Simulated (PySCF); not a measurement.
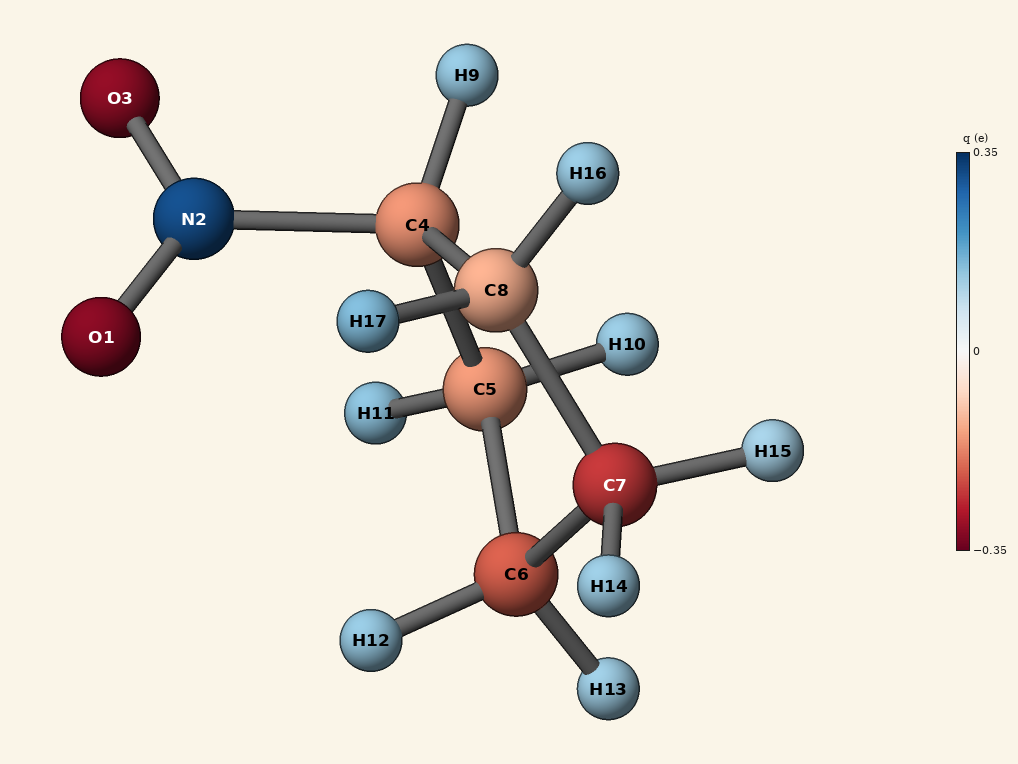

Atoms are coloured by their Mulliken charges. Computed geometry: GFN2-xTB optimisation. No frequency run is at hand to confirm it as a minimum. Level of theory: PBE0/pcSseg-1, gas phase (PySCF 2.14.0).

Give the Mulliken charges atom by atom.

```json
{"atom": "O1", "value (e)": "−0.32"}
{"atom": "N2", "value (e)": "0.31"}
{"atom": "O3", "value (e)": "−0.31"}
{"atom": "C4", "value (e)": "−0.16"}
{"atom": "C5", "value (e)": "−0.15"}
{"atom": "C6", "value (e)": "−0.21"}
{"atom": "C7", "value (e)": "−0.25"}
{"atom": "C8", "value (e)": "−0.13"}
{"atom": "H9", "value (e)": "0.13"}
{"atom": "H10", "value (e)": "0.13"}
{"atom": "H11", "value (e)": "0.14"}
{"atom": "H12", "value (e)": "0.14"}
{"atom": "H13", "value (e)": "0.13"}
{"atom": "H14", "value (e)": "0.13"}
{"atom": "H15", "value (e)": "0.12"}
{"atom": "H16", "value (e)": "0.13"}
{"atom": "H17", "value (e)": "0.15"}
```

Mulliken values depend strongly on the basis set and can even reverse the polarity of a bond.

Time and hardware: the PBE0/pcSseg-1 NMR shielding run behind this (17 atoms in its input) took 29 s of wall time on one thread (processor not recorded).
